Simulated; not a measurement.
## GeSe2 monolayer (2H): energy less the reference against strain, fitted and tested on a withheld row

System: GeSe2 monolayer (2H), 1 Ge and 2 Se in the cell.

Method: DFT PBE, scalar-relativistic, plane waves, PAW; PAW set soft_1. Settings shared by all rows: cutoff 420 eV, 15×15×1 k-mesh. The width is clamped, so the contraction across the strain that a free sheet shows is left out. The starting cell was built on a prototype and not taken from a measurement. Only the zone centre was solved, so an instability at another wavevector cannot show here.

Energies are extrapolated to zero smearing, and E0 is that at rest; imaginary frequencies occur in the series; the cell is clamped and the atoms are relaxed; all runs use 15×15×1 k points and Methfessel-Paxton smearing of 0.2 eV.

The table, with one value held back:

```tsv
strain (%)	energy less the reference (meV/atom)
-3	7.03
-2	3.13
-1	0.79
0	0.00
1	0.69
2	2.78
3	?
4	10.81
5	16.60
```

**Question.** What energy less the reference should the row at strain = 3 % hold? Fit a suitable law to the other rows.

**Law.** Counted from rest, the energy starts with the square of the strain, and a cubic term holds the first anharmonic part. In symbols, E = c2 x² + c3 x³, x in %, with energy less the reference in meV/atom.

**Fit.** Least squares on 7 rows gives c2 = 0.73743 and c3 = -0.014881.

```tsv
strain (%)	computed	fit	computed − fit
-3	7.03	7.039	-0.009
-2	3.13	3.069	0.061
-1	0.79	0.752	0.038
1	0.69	0.723	-0.033
2	2.78	2.831	-0.051
4	10.81	10.846	-0.036
5	16.60	16.576	0.024
```

The cubic term is negative, so stretching costs less than compression of the same size.

**Prediction.** At strain = 3 % the law predicts 6.235 meV/atom. The computed value is 6.17 meV/atom, 0.065 below the prediction. The row lies between fitted rows, so this is an interpolation. The miss is 1.7 times the rms residual of the fit, 0.039.

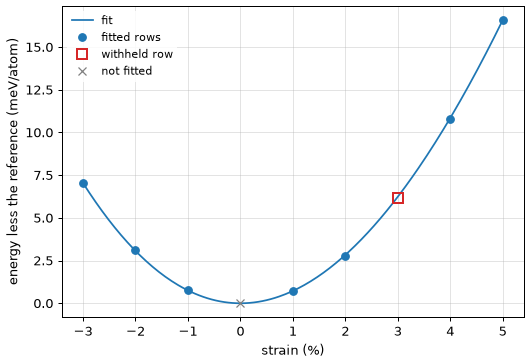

The rows, the fitted law and the withheld row.

Measured cost of this study's runs, whether or not they are used above (PBE, GeSe2, 3 atoms, k-mesh 15×15×1, cutoff 420 eV), all on 4 threads of Arm Neoverse V1, shared host:

| run | runs | wall time |
| --- | --- | --- |
| cell relaxation | 2 | 42 to 49 s each |
| DFPT phonons | 9 | 1.8 to 2.8 min each |
| relaxation of atoms | 8 | 60 to 69 s each |

[Logs are printed without paths, hosts, clocks, repeated set-up lines and the standing remarks that a program may print on its own settings, such as how far it seeks lower states.]

[Hosts, paths, dates, database ids (printed as entryN), source tags and the programs' standing remarks are cut or masked in the printed files.]
